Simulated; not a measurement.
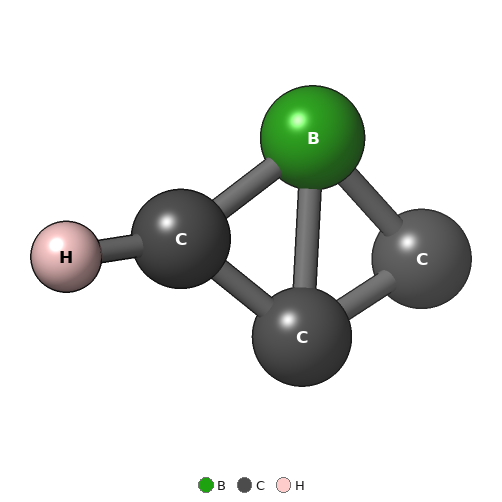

A ball-and-stick model of a molecule.

The computed structure is the end point of a PBE0-D4/def2-TZVP optimisation. No frequency run is at hand to confirm it as a minimum.

Question: Count the atoms of each element.

Answer: C3HB, 5 atoms: 3 carbon, 1 hydrogen and 1 boron.

Question: How many bonds of each kind are drawn?

Answer: 3 C–B, 2 C–C, 1 C–H. Sticks follow a distance rule.

The parts below concern this one geometry. Atoms keep their numbers from picture to picture.

**Shape**

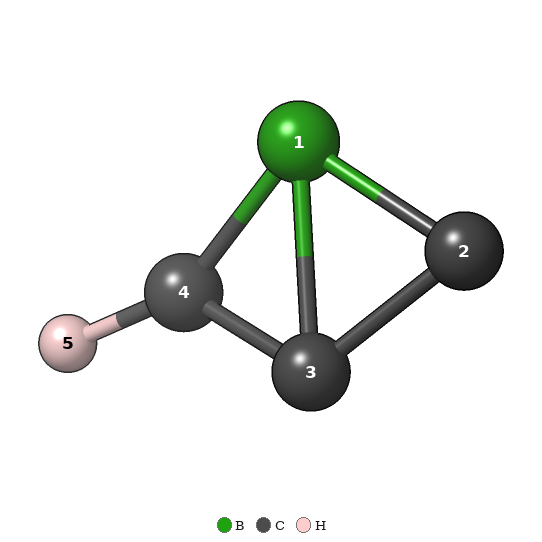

Numbered structure. No frequency run is at hand to confirm it as a minimum.

Give the bond lengths.

```tsv
bond	length (Å)
B1–C2	1.557
B1–C3	1.655
B1–C4	1.464
C2–C3	1.437
C3–C4	1.369
C4–H5	1.079
```

**Electronic properties**

No frequency run is at hand to confirm it as a minimum. Method: RKS PBE0-D4/def2-TZVPP.

Question: Give the HOMO–LUMO gap at this level.

Answer: 2.38 eV.

Question: Estimate the HOMO energy (Kohn–Sham orbital).

Answer: −6.68 eV.

**Dipole moment**

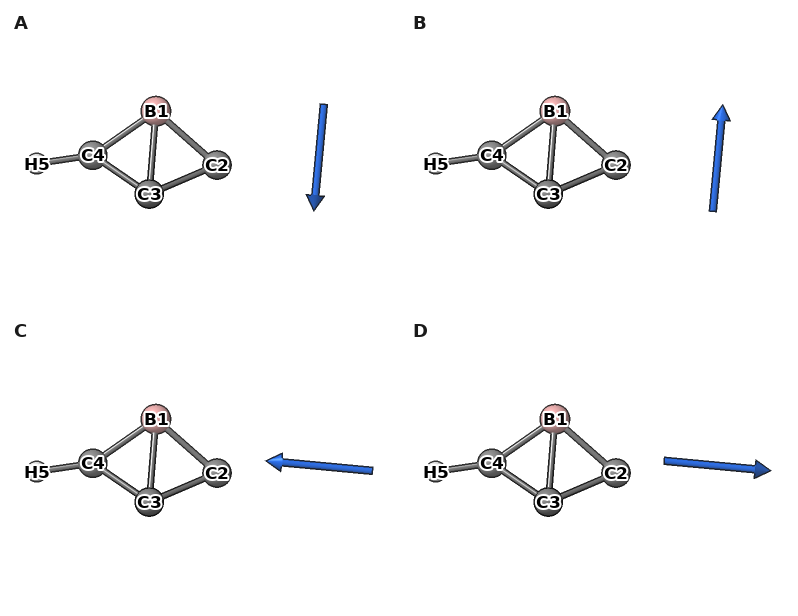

The same molecule four times, each with an arrow. No frequency run is at hand to confirm it as a minimum. Level of theory: RKS PBE0-D4/def2-TZVP.

Question: Which arrow points along the dipole moment, from the negative to the positive end?

Answer: C. The dipole moment is 3.46 D; it points from the side of C2 to the side of H5 (the outermost atoms at the two ends).

**Charges**

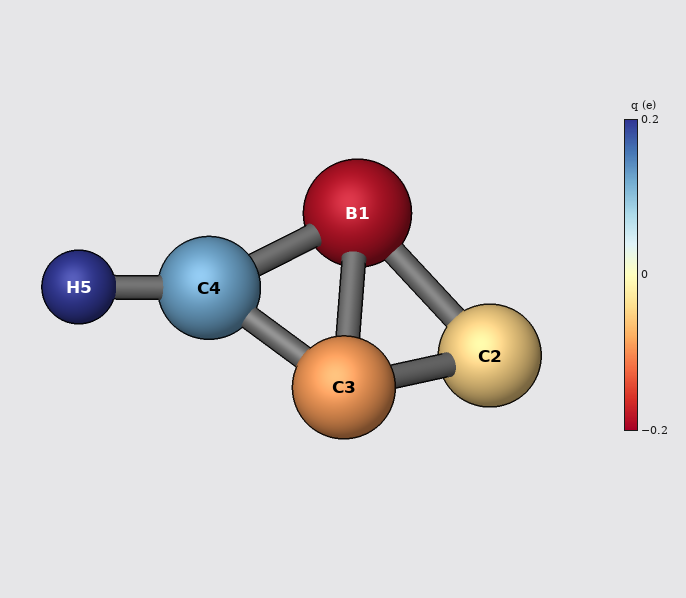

Atoms are coloured by their Mulliken charges. No frequency run is at hand to confirm it as a minimum. Method: RKS PBE0-D4/def2-TZVP.

Question: Which atom carries the highest charge (most positive or least negative)?

Answer: H5 (0.20 e).

Question: And the lowest?

Answer: B1 (−0.18 e).

List the Mulliken charges.

```json
{"atom": "B1", "value (e)": "−0.18"}
{"atom": "C2", "value (e)": "−0.05"}
{"atom": "C3", "value (e)": "−0.09"}
{"atom": "C4", "value (e)": "0.12"}
{"atom": "H5", "value (e)": "0.20"}
```

Mulliken values depend strongly on the basis set and can even reverse the polarity of a bond.

Wall time of the runs with 5 atoms in the input: PBE0-D4/def2-TZVPP, 1.4 s; PBE0-D4/def2-TZVP, 17 s. They ran on 2 threads of Arm Neoverse V1. Launch command: `dft run in.yaml --threads 2 --pin off --events-out ev --progress --plain --max-ram 4352MiB`. The times give a sense of scale, and aren't a controlled comparison. The hosts were shared with other jobs. The program was a development build.
